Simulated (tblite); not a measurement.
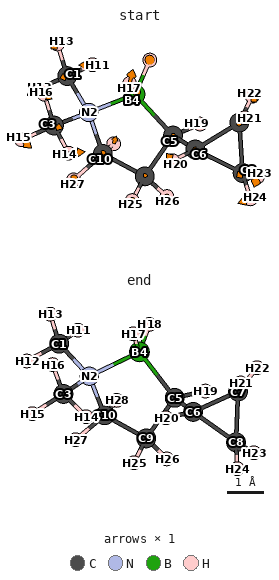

The structure of C8H18BN before (top) and after (bottom) a relaxation, at one scale. The orange arrows give the displacements, at their true length.

Style: ball-and-stick. Shown at a tilt.

These are results of tblite 0.8.0, GFN2-xTB geometry optimisation, gas phase, not measurements. 

What changed between the two?

Answer. The largest move after the best rigid fit is that of H17, 0.54 Å. Largest moves by element: H 0.54 Å, B 0.34 Å, C 0.30 Å, N 0.06 Å. Some distances before and after: N2–B4 1.559 → 1.654 Å, B4–C5 1.602 → 1.647 Å, C1–N2 1.496 → 1.458 Å, C3–H14 1.122 → 1.085 Å. Bond angles that change, for instance: H23–C8–H24 121.9° → 113.5°, C5–C6–H20 120.2° → 114.1°, H17–B4–H18 106.9° → 112.8°. After 157 geometry steps the energy has fallen by 67.0 kJ/mol.

Cost: the GFN2-xTB geometry optimisation behind this (28 atoms in its input) took 2.6 s of wall time on one thread of Arm Neoverse N1, with a peak memory of 0.18 GiB. The host was shared with other jobs, which can slow a run.
